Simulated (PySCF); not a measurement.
# C₄H₅GaS: core binding energies at several levels of theory, part 2 of 4

PySCF 2.14.0. Atoms count from 0. Earlier steps stand in the parts before.

## 5. Core-electron binding energies: PBE0, X2C

Job settings and geometry (Å):

```
{"job": {"kind": "xps", "xc": "PBE0"}, "charge": 0, "multiplicity": 1}
Ga     2.483303     0.263791     0.012493
C      0.547843     0.213294    -0.048052
C     -0.282008    -0.854058     0.260793
C     -1.662994    -0.570128     0.113618
C     -1.884675     0.719818    -0.308619
S     -0.416519     1.568439    -0.521914
H      3.237981     1.579436    -0.379932
H      3.219943    -1.044992     0.462244
H      0.103592    -1.822311     0.587605
H     -2.464363    -1.283857     0.310231
H     -2.841962     1.203552    -0.502571
```

With the program's defaults for keys left out, this is: delta-SCF UKS PBE0, pcX-2 on the ionised atom, pcseg-1 elsewhere, spin-free X2C.

The log of the run:

```text
ground state, core basis on atom 1 (C), 157 functions
  cycle   1  E = -2493.76562700  |g| = 3.29e-01
  cycle   2  E = -2493.73668725  |g| = 4.58e-01
  cycle   3  E = -2493.79430811  |g| = 8.17e-02
  cycle   4  E = -2493.79603576  |g| = 3.36e-02
  cycle   5  E = -2493.79633942  |g| = 1.13e-02
  cycle   6  E = -2493.79636712  |g| = 4.01e-03
  cycle   7  E = -2493.79637347  |g| = 1.08e-03
  cycle   8  E = -2493.79637580  |g| = 2.63e-04
  E(ground) = -2493.79956337 Eh
hole in C 1s of atom 1
  cycle   1  E = -2482.54736694  |g| = 1.53e+00
  cycle   2  E = -2481.33560433  |g| = 2.14e+00
  cycle   3  E = -2483.02905322  |g| = 4.74e-01
  cycle   4  E = -2483.08374365  |g| = 3.37e-01
  cycle   5  E = -2483.14730306  |g| = 7.81e-02
  cycle   6  E = -2483.15010084  |g| = 1.26e-02
  cycle   7  E = -2483.15018316  |g| = 7.64e-03
  cycle   8  E = -2483.15022216  |g| = 3.29e-03
  cycle   9  E = -2483.15023436  |g| = 1.66e-03
  cycle  10  E = -2483.15024324  |g| = 9.70e-04
  cycle  11  E = -2483.15024493  |g| = 4.09e-04
  E(ion) = -2483.15348403 Eh   <S^2> = 0.7770   hole on atom = 1.000   binding energy = 289.695 eV
ground state, core basis on atom 2 (C), 157 functions
  cycle   1  E = -2493.79489398  |g| = 6.39e-02
  cycle   2  E = -2493.79452578  |g| = 4.70e-02
  cycle   3  E = -2493.79477479  |g| = 3.44e-02
  cycle   4  E = -2493.79508614  |g| = 6.30e-03
  cycle   5  E = -2493.79509668  |g| = 8.64e-04
  cycle   6  E = -2493.79509884  |g| = 2.77e-04
  E(ground) = -2493.79825989 Eh
hole in C 1s of atom 2
  cycle   1  E = -2482.55769681  |g| = 1.53e+00
  cycle   2  E = -2481.70094512  |g| = 1.92e+00
  cycle   3  E = -2483.02240161  |g| = 4.55e-01
  cycle   4  E = -2483.07033194  |g| = 3.48e-01
  cycle   5  E = -2483.13915940  |g| = 7.91e-02
  cycle   6  E = -2483.14177331  |g| = 3.24e-02
  cycle   7  E = -2483.14237312  |g| = 7.08e-03
  cycle   8  E = -2483.14240525  |g| = 2.67e-03
  cycle   9  E = -2483.14241801  |g| = 1.29e-03
  cycle  10  E = -2483.14242246  |g| = 8.75e-04
  cycle  11  E = -2483.14242301  |g| = 3.52e-04
  E(ion) = -2483.14559283 Eh   <S^2> = 0.7714   hole on atom = 1.000   binding energy = 289.874 eV
ground state, core basis on atom 3 (C), 157 functions
  cycle   1  E = -2493.79548520  |g| = 6.02e-02
  cycle   2  E = -2493.79540471  |g| = 2.53e-02
  cycle   3  E = -2493.79537849  |g| = 2.66e-02
  cycle   4  E = -2493.79555902  |g| = 5.88e-03
  cycle   5  E = -2493.79556956  |g| = 2.22e-04
  E(ground) = -2493.79862981 Eh
hole in C 1s of atom 3
  cycle   1  E = -2482.56126032  |g| = 1.52e+00
  cycle   2  E = -2481.74968206  |g| = 1.89e+00
  cycle   3  E = -2483.01611585  |g| = 4.66e-01
  cycle   4  E = -2483.06775567  |g| = 3.53e-01
  cycle   5  E = -2483.13890629  |g| = 7.01e-02
  cycle   6  E = -2483.14087562  |g| = 2.94e-02
  cycle   7  E = -2483.14137702  |g| = 7.04e-03
  cycle   8  E = -2483.14141304  |g| = 2.62e-03
  cycle   9  E = -2483.14142084  |g| = 1.32e-03
  cycle  10  E = -2483.14142671  |g| = 1.01e-03
  cycle  11  E = -2483.14142731  |g| = 3.28e-04
  E(ion) = -2483.14449763 Eh   <S^2> = 0.7700   hole on atom = 1.000   binding energy = 289.914 eV
ground state, core basis on atom 4 (C), 157 functions
  cycle   1  E = -2493.79557856  |g| = 6.10e-02
  cycle   2  E = -2493.79537959  |g| = 3.50e-02
  cycle   3  E = -2493.79539334  |g| = 3.37e-02
  cycle   4  E = -2493.79569057  |g| = 5.05e-03
  cycle   5  E = -2493.79569756  |g| = 5.32e-04
  cycle   6  E = -2493.79569817  |g| = 2.43e-04
  E(ground) = -2493.79884334 Eh
hole in C 1s of atom 4
  cycle   1  E = -2482.53525276  |g| = 1.53e+00
  cycle   2  E = -2481.47525395  |g| = 2.05e+00
  cycle   3  E = -2482.99629375  |g| = 4.94e-01
  cycle   4  E = -2483.04430122  |g| = 3.80e-01
  cycle   5  E = -2483.12736319  |g| = 6.99e-02
  cycle   6  E = -2483.12964297  |g| = 1.26e-02
  cycle   7  E = -2483.12972289  |g| = 7.43e-03
  cycle   8  E = -2483.12975845  |g| = 2.64e-03
  cycle   9  E = -2483.12976807  |g| = 1.93e-03
  cycle  10  E = -2483.12977584  |g| = 1.08e-03
  cycle  11  E = -2483.12977733  |g| = 3.82e-04
  E(ion) = -2483.13292465 Eh   <S^2> = 0.7758   hole on atom = 1.000   binding energy = 290.234 eV
ground state, core basis on atom 5 (S), 168 functions
  cycle   1  E = -2493.93238311  |g| = 2.79e-01
  cycle   2  E = -2493.93229045  |g| = 4.70e-02
  cycle   3  E = -2493.93167654  |g| = 6.15e-02
  cycle   4  E = -2493.93262242  |g| = 1.40e-02
  cycle   5  E = -2493.93267809  |g| = 2.44e-03
  cycle   6  E = -2493.93267743  |g| = 7.02e-04
  cycle   7  E = -2493.93267595  |g| = 9.92e-05
  E(ground) = -2493.93601007 Eh
hole in S 1s of atom 5
  cycle   1  E = -2401.76488739  |g| = 5.14e+00
  cycle   2  E = -2400.91413746  |g| = 2.56e+00
  cycle   3  E = -2399.63533831  |g| = 1.97e+00
  cycle   4  E = -2402.83867368  |g| = 4.77e-01
  cycle   5  E = -2402.91583713  |g| = 3.35e-01
  cycle   6  E = -2402.97406161  |g| = 7.50e-02
  cycle   7  E = -2402.97605188  |g| = 4.89e-02
  cycle   8  E = -2402.97720979  |g| = 1.43e-02
  cycle   9  E = -2402.97732020  |g| = 2.72e-03
  cycle  10  E = -2402.97732389  |g| = 1.03e-03
  cycle  11  E = -2402.97732345  |g| = 2.48e-04
  E(ion) = -2402.98067404 Eh   <S^2> = 0.7517   hole on atom = 1.000   binding energy = 2475.021 eV
hole in S 2p of atom 5
  cycle   1  E = -2487.25106961  |g| = 1.52e+00
  cycle   2  E = -2486.84235391  |g| = 1.47e+00
  cycle   3  E = -2487.52559059  |g| = 5.16e-01
  cycle   4  E = -2487.66434318  |g| = 2.10e-01
  cycle   5  E = -2487.68653519  |g| = 6.94e-02
  cycle   6  E = -2487.68886474  |g| = 1.35e-02
  cycle   7  E = -2487.68896373  |g| = 4.20e-03
  cycle   8  E = -2487.68897130  |g| = 2.27e-03
  cycle   9  E = -2487.68897332  |g| = 8.08e-04
  cycle  10  E = -2487.68897388  |g| = 1.71e-04
  E(ion) = -2487.69229367 Eh   <S^2> = 0.7533   hole on atom = 1.001   binding energy = 169.900 eV
  2p3/2 = 169.415 eV   2p1/2 = 170.634 eV
```

Wall time 59 s (1 thread of Arm Neoverse V1, shared host); peak memory 0.75 GiB.

Binding energies by hole, beside the orbital energy of the ground state; the difference holds orbital relaxation and, for a density functional, its self-interaction error:

| hole | stands for | environment | ΔSCF (eV; 2p as the shell's mean) | −ε (eV) | ⟨S²⟩ |
| --- | --- | --- | --- | --- | --- |
| C1s on C1 | C1 | substituted aromatic carbon next to the ring sulfur | 289.69 | 279.1 | 0.777 |
| C1s on C2 | C2 | aromatic CH | 289.87 | 278.8 | 0.771 |
| C1s on C3 | C3 | aromatic CH | 289.91 | 278.7 | 0.770 |
| C1s on C4 | C4 | aromatic CH next to the ring sulfur | 290.23 | 279.4 | 0.776 |
| S1s on S5 | S5 | aromatic ring sulfur | 2475.02 | 2430.7 | 0.752 |
| S2p on S5 | S5 | aromatic ring sulfur | 169.82 | 162.3 | 0.753 |

With the spin-orbit splitting: S5 2p3/2 169.41, 2p1/2 170.63 eV. The table gives each 2p level as the mean over the whole 2p shell (two parts 2p3/2, one part 2p1/2), which differs a little from the single hole in the log.

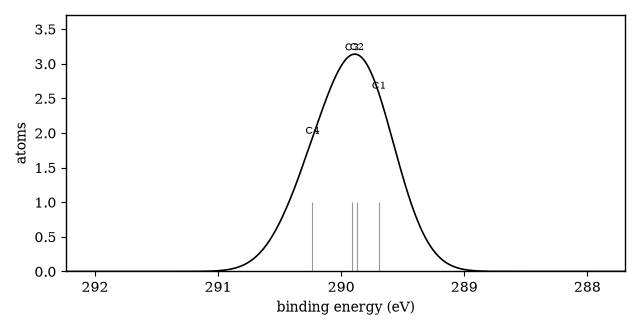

The C1s photoelectron lines, weighted by the number of atoms. Lines are broadened to a width of 0.60 eV (Gaussian).

## 6. X-ray photoelectron lines: PBE, X2C

The job, as its differences from that of step 5:

```diff
@@ -1,2 +1,2 @@
-{"job": {"kind": "xps", "xc": "PBE0"}, "charge": 0, "multiplicity": 1}
+{"job": {"kind": "xps", "xc": "PBE"}, "charge": 0, "multiplicity": 1}
 Ga     2.483303     0.263791     0.012493
```

Method: delta-SCF UKS PBE, pcX-2 on the ionised atom, pcseg-1 elsewhere, spin-free X2C.

The log of the run:

```text
ground state, core basis on atom 1 (C), 157 functions
  cycle   1  E = -2493.65282430  |g| = 5.17e-01
  cycle   2  E = -2493.30900012  |g| = 1.16e+00
  cycle   3  E = -2493.71940930  |g| = 1.51e-01
  cycle   4  E = -2493.72522544  |g| = 8.97e-02
  cycle   5  E = -2493.72740794  |g| = 3.20e-02
  cycle   6  E = -2493.72763664  |g| = 1.34e-02
  cycle   7  E = -2493.72768753  |g| = 4.20e-03
  cycle   8  E = -2493.72769173  |g| = 1.52e-03
  cycle   9  E = -2493.72769197  |g| = 3.51e-04
  E(ground) = -2493.73199476 Eh
hole in C 1s of atom 1
  cycle   1  E = -2482.49255089  |g| = 1.54e+00
  cycle   2  E = -2480.21549214  |g| = 2.64e+00
  cycle   3  E = -2482.83486682  |g| = 6.79e-01
  cycle   4  E = -2482.81031517  |g| = 6.79e-01
  cycle   5  E = -2483.08270559  |g| = 1.63e-01
  cycle   6  E = -2483.09482942  |g| = 4.24e-02
  cycle   7  E = -2483.09546622  |g| = 2.30e-02
  cycle   8  E = -2483.09570320  |g| = 9.87e-03
  cycle   9  E = -2483.09577053  |g| = 1.32e-03
  cycle  10  E = -2483.09577041  |g| = 4.85e-04
  E(ion) = -2483.10013432 Eh   <S^2> = 0.7687   hole on atom = 1.000   binding energy = 289.308 eV
ground state, core basis on atom 2 (C), 157 functions
  cycle   1  E = -2493.72668531  |g| = 7.89e-02
  cycle   2  E = -2493.72536239  |g| = 7.74e-02
  cycle   3  E = -2493.72568985  |g| = 6.65e-02
  cycle   4  E = -2493.72684479  |g| = 1.89e-02
  cycle   5  E = -2493.72695253  |g| = 2.86e-03
  cycle   6  E = -2493.72695556  |g| = 1.17e-03
  cycle   7  E = -2493.72695609  |g| = 2.14e-04
  E(ground) = -2493.73121400 Eh
hole in C 1s of atom 2
  cycle   1  E = -2482.50394491  |g| = 1.54e+00
  cycle   2  E = -2480.70904886  |g| = 2.42e+00
  cycle   3  E = -2482.78028891  |g| = 6.99e-01
  cycle   4  E = -2482.78906085  |g| = 7.06e-01
  cycle   5  E = -2483.07112319  |g| = 1.79e-01
  cycle   6  E = -2483.07983364  |g| = 1.28e-01
  cycle   7  E = -2483.08932284  |g| = 2.20e-02
  cycle   8  E = -2483.08954611  |g| = 6.25e-03
  cycle   9  E = -2483.08956980  |g| = 1.63e-03
  cycle  10  E = -2483.08956981  |g| = 1.03e-03
  cycle  11  E = -2483.08957152  |g| = 2.47e-04
  E(ion) = -2483.09383722 Eh   <S^2> = 0.7651   hole on atom = 1.000   binding energy = 289.458 eV
ground state, core basis on atom 3 (C), 157 functions
  cycle   1  E = -2493.72722869  |g| = 7.46e-02
  cycle   2  E = -2493.72689180  |g| = 4.15e-02
  cycle   3  E = -2493.72650946  |g| = 5.45e-02
  cycle   4  E = -2493.72726882  |g| = 1.57e-02
  cycle   5  E = -2493.72734026  |g| = 1.03e-03
  cycle   6  E = -2493.72734096  |g| = 5.54e-04
  cycle   7  E = -2493.72733845  |g| = 1.78e-04
  E(ground) = -2493.73147305 Eh
hole in C 1s of atom 3
  cycle   1  E = -2482.50636463  |g| = 1.53e+00
  cycle   2  E = -2479.47511453  |g| = 2.55e+00
  cycle   3  E = -2482.38064654  |g| = 9.44e-01
  cycle   4  E = -2482.89142093  |g| = 5.93e-01
  cycle   5  E = -2483.05254298  |g| = 2.41e-01
  cycle   6  E = -2483.07704505  |g| = 1.38e-01
  cycle   7  E = -2483.08683888  |g| = 4.37e-02
  cycle   8  E = -2483.08779720  |g| = 1.92e-02
  cycle   9  E = -2483.08801598  |g| = 3.77e-03
  cycle  10  E = -2483.08802323  |g| = 1.41e-03
  cycle  11  E = -2483.08802565  |g| = 6.11e-04
  cycle  12  E = -2483.08802542  |g| = 1.23e-04
  E(ion) = -2483.09217493 Eh   <S^2> = 0.7643   hole on atom = 1.000   binding energy = 289.510 eV
ground state, core basis on atom 4 (C), 157 functions
  cycle   1  E = -2493.72712271  |g| = 7.54e-02
  cycle   2  E = -2493.72629414  |g| = 6.00e-02
  cycle   3  E = -2493.72584708  |g| = 7.12e-02
  cycle   4  E = -2493.72720892  |g| = 1.58e-02
  cycle   5  E = -2493.72728037  |g| = 1.51e-03
  cycle   6  E = -2493.72727796  |g| = 9.18e-04
  cycle   7  E = -2493.72727972  |g| = 1.54e-04
  E(ground) = -2493.73153460 Eh
hole in C 1s of atom 4
  cycle   1  E = -2482.48220019  |g| = 1.54e+00
  cycle   2  E = -2478.59216512  |g| = 2.91e+00
  cycle   3  E = -2482.66248029  |g| = 7.34e-01
  cycle   4  E = -2482.65779285  |g| = 8.20e-01
  cycle   5  E = -2483.04088109  |g| = 2.39e-01
  cycle   6  E = -2483.07229823  |g| = 8.63e-02
  cycle   7  E = -2483.07386251  |g| = 6.64e-02
  cycle   8  E = -2483.07637562  |g| = 2.04e-02
  cycle   9  E = -2483.07659672  |g| = 6.37e-03
  cycle  10  E = -2483.07661722  |g| = 1.85e-03
  cycle  11  E = -2483.07661900  |g| = 4.84e-04
  E(ion) = -2483.08087479 Eh   <S^2> = 0.7676   hole on atom = 1.000   binding energy = 289.819 eV
ground state, core basis on atom 5 (S), 168 functions
  cycle   1  E = -2493.86543624  |g| = 3.55e-01
  cycle   2  E = -2493.86487973  |g| = 7.32e-02
  cycle   3  E = -2493.86081001  |g| = 1.34e-01
  cycle   4  E = -2493.86548872  |g| = 3.65e-02
  cycle   5  E = -2493.86585214  |g| = 7.70e-03
  cycle   6  E = -2493.86586819  |g| = 3.63e-03
  cycle   7  E = -2493.86587236  |g| = 3.98e-04
  E(ground) = -2493.87038462 Eh
hole in S 1s of atom 5
  cycle   1  E = -2401.73987460  |g| = 5.18e+00
  cycle   2  E = -2398.91992691  |g| = 3.23e+00
  cycle   3  E = -2388.68032698  |g| = 3.46e+00
  cycle   4  E = -2402.84898090  |g| = 4.28e-01
  cycle   5  E = -2402.61483541  |g| = 7.55e-01
  cycle   6  E = -2402.93469436  |g| = 2.14e-01
  cycle   7  E = -2402.95741261  |g| = 7.93e-02
  cycle   8  E = -2402.96047986  |g| = 2.17e-02
  cycle   9  E = -2402.96078025  |g| = 3.36e-03
  cycle  10  E = -2402.96078543  |g| = 1.77e-03
  cycle  11  E = -2402.96078689  |g| = 4.17e-04
  E(ion) = -2402.96532026 Eh   <S^2> = 0.7512   hole on atom = 1.000   binding energy = 2473.653 eV
hole in S 2p of atom 5
  cycle   1  E = -2487.19590903  |g| = 1.53e+00
  cycle   2  E = -2484.34992817  |g| = 2.36e+00
  cycle   3  E = -2486.91155514  |g| = 9.64e-01
  cycle   4  E = -2487.55954613  |g| = 3.75e-01
  cycle   5  E = -2487.57884730  |g| = 3.20e-01
  cycle   6  E = -2487.62259381  |g| = 1.55e-01
  cycle   7  E = -2487.63599586  |g| = 2.46e-02
  cycle   8  E = -2487.63629621  |g| = 8.66e-03
  cycle   9  E = -2487.63633389  |g| = 4.28e-03
  cycle  10  E = -2487.63634462  |g| = 5.58e-04
  cycle  11  E = -2487.63634487  |g| = 1.55e-04
  E(ion) = -2487.64083805 Eh   <S^2> = 0.7519   hole on atom = 1.001   binding energy = 169.515 eV
  2p3/2 = 169.009 eV   2p1/2 = 170.240 eV
```

Wall time 24 s (1 thread of Arm Neoverse V1, shared host); peak memory 0.56 GiB.

Binding energies by hole, beside the orbital energy of the ground state; the difference holds orbital relaxation and, for a density functional, its self-interaction error:

| hole | stands for | environment | ΔSCF (eV; 2p as the shell's mean) | −ε (eV) | ⟨S²⟩ |
| --- | --- | --- | --- | --- | --- |
| C1s on C1 | C1 | substituted aromatic carbon next to the ring sulfur | 289.31 | 269.8 | 0.769 |
| C1s on C2 | C2 | aromatic CH | 289.46 | 269.5 | 0.765 |
| C1s on C3 | C3 | aromatic CH | 289.51 | 269.4 | 0.764 |
| C1s on C4 | C4 | aromatic CH next to the ring sulfur | 289.82 | 270.1 | 0.768 |
| S1s on S5 | S5 | aromatic ring sulfur | 2473.65 | 2403.9 | 0.751 |
| S2p on S5 | S5 | aromatic ring sulfur | 169.42 | 155.6 | 0.752 |

With the spin-orbit splitting: S5 2p3/2 169.01, 2p1/2 170.24 eV. The table gives each 2p level as the mean over the whole 2p shell (two parts 2p3/2, one part 2p1/2), which differs a little from the single hole in the log.

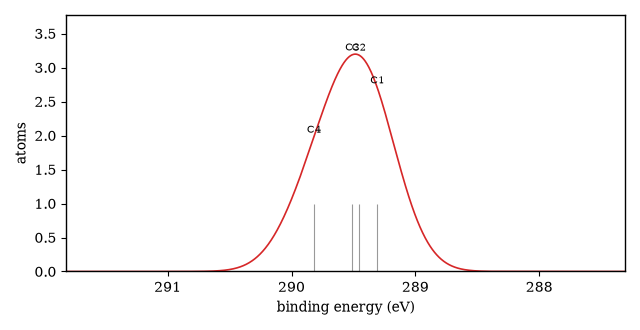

The C1s photoelectron lines, weighted by the number of atoms. Lines are broadened to a width of 0.60 eV (Gaussian).

(Continued in part 3 of 4.)
